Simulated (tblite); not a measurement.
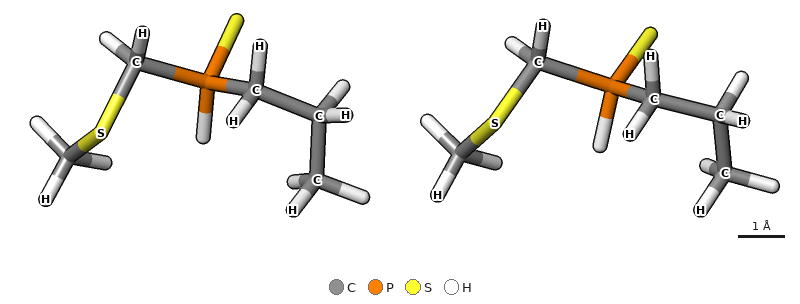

Two geometries of C5H13PS2, drawn at one scale. One is the start of a relaxation, the other its converged end. A stick model, seen at a tilt.

Theory: tblite, GFN2-xTB geometry optimisation, gas phase. 

> Which geometry has the lower energy?

The right one is the relaxed one. Over 104 geometry steps the energy falls by 23.4 kJ/mol. An H atom moves most after the best rigid fit: 0.49 Å. By element the largest moves are H 0.49 Å, S 0.43 Å, C 0.28 Å, P 0.15 Å. Near-neighbour distances that change, for instance: C–P 1.812 → 1.846 Å, P–S 1.951 → 1.929 Å, C–C 1.544 → 1.524 Å, C–P 1.823 → 1.837 Å. Bond angles that change, for instance: C–P–H 110.5° → 100.4°, C–P–H 111.2° → 102.7°, S–P–H 108.1° → 116.5°. The run took 0.86 s on 1 thread of Arm Neoverse V2, with other jobs on the host.
